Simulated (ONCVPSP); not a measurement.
**Pseudopotential generation, with input and output: P**

- system: phosphorus (P, Z = 15), core [Ne], reference valence 3s1 3p4, valence charge 5.
- method: ONCV potential, PBE, scalar-relativistic, made with ONCVPSP 4.0.1

### Input
```
# ATOM AND REFERENCE CONFIGURATION
# atsym  z   nc   nv     iexc    psfile
  P 15.00    3    2        4      upf
#
#   n    l    f
    1    0    2.00
    2    0    2.00
    2    1    6.00
    3    0    1.00
    3    1    4.00
#
# PSEUDOPOTENTIAL AND OPTIMIZATION
# lmax
    2
#
#   l,   rc,      ep,       ncon, nbas, qcut
    0    1.55    0.00    3    6    4.10
    1    1.60    0.00    3    5    5.80
    2    1.55    0.44    4    8    7.40
#
# LOCAL POTENTIAL
# lloc, lpopt,  rc(5),   dvloc0
    4    4    1.15    3.00
#
# VANDERBILT-KLEINMAN-BYLANDER PROJECTORs
# l, nproj, debl
    0    2    2.60
    1    2    2.00
    2    2    2.70
#
# MODEL CORE CHARGE
# icmod, fcfact, rcfact
    3    3.50    1.60
#
# LOG DERIVATIVE ANALYSIS
# epsh1, epsh2, depsh
   -2.00    5.00    0.02
#
# OUTPUT GRID
# rlmax, drl
    6.00    0.01
#
# TEST CONFIGURATIONS
# ncnf
    4
# nvcnf
#   n    l    f
    2
    3    0    2.00
    3    1    3.00
#
    2
    3    0    2.00
    3    1    2.00
#
    2
    3    0    2.00
    3    1    1.00
#
    2
    3    0    0.00
    3    1    5.00
#
```

Command:
```bash
oncvpsp.x < P.dat > P.out
```

### The program's output (extracts)
```
ONCVPSP  (Optimized Norm-Conservinng Vanderbilt PSeudopotential)
scalar-relativistic version 4.0.1

ONCVPSP  (Optimized Norm-Conservinng Vanderbilt PSeudopotential)
scalar-relativistic version 4.0.1 03/01/2019

While it is not required under the terms of the GNU GPL, it is
suggested that you cite D. R. Hamann, Phys. Rev. B 88, 085117 (2013)
in any publication utilizing these pseudopotentials.

test_data: must have ncon+3 <= nbas <= ncon+5, l=   1
 for nproj=2
ERROR: test_data found   1 ERROR; stopping
```

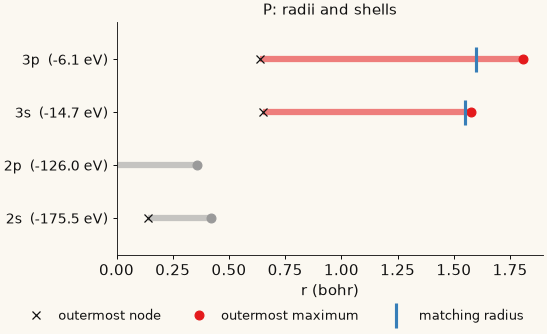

**Figure 1.** Outer shells of the all-electron reference atom: each bar runs from the outermost node (or the nucleus) to the outermost maximum of u(r); the tick is the radius chosen for the pseudo-wave. Shells without a tick have no pseudo-wave of their own. Levels, nodes and maxima are from ld1.x, scalar-relativistic.

- Radii against the shells: 3s: 1.55 bohr, between node and maximum; 3p: 1.60 bohr, between node and maximum.

### What the run reported

| quantity | value |
| --- | --- |
| outcome | refused by the program |
| hardware | 1 CPU thread, shared host |

### What went wrong

The generator stopped with the message “test_data: must have ncon+3 <= nbas <= ncon+5, l= 1”. In words: the input breaks a rule of the program on the basis size: nbas must lie between ncon + 3 and ncon + 5.

Timing: the ONCVPSP run behind this lasted 0.03 s of wall time on one thread (processor not recorded).
